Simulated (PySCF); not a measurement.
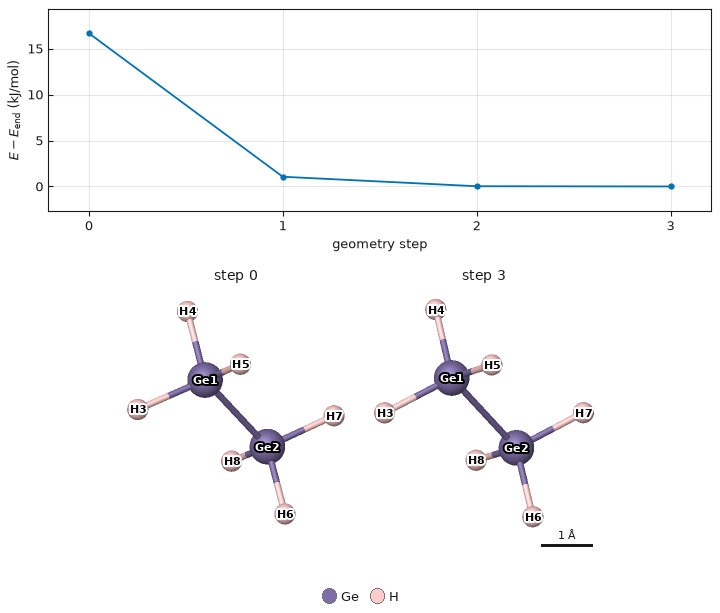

First and last geometry of a relaxation of Ge2H6, with the history of the run. The picture is a ball-and-stick view, seen from a free direction.

The start comes from GFN2-xTB. Its atoms were then displaced at random by about 0.01 Å.

The calculation used PBE0-D3(BJ)/def2-SVP geometry optimisation, gas phase in PySCF 2.14.0, density-fitted response routines. 

Read the history and describe the run.

It converged. Over 3 geometry steps the energy falls by 16.7 kJ/mol. The largest move after the best rigid fit is that of H3, 0.077 Å. Largest moves by element: H 0.077 Å, Ge 0.050 Å. Some distances before and after: Ge1–Ge2 2.335 → 2.421 Å, Ge1–H5 1.491 → 1.540 Å, Ge1–H3 1.511 → 1.540 Å, Ge1–H4 1.522 → 1.540 Å. Among the angles between lasting bonds that change: Ge2–Ge1–H3 115.0° → 110.5°, H3–Ge1–H4 104.4° → 108.6°, Ge2–Ge1–H5 114.6° → 110.6°. The run took 12 s on 1 thread of AMD EPYC 7B13 (shared host).
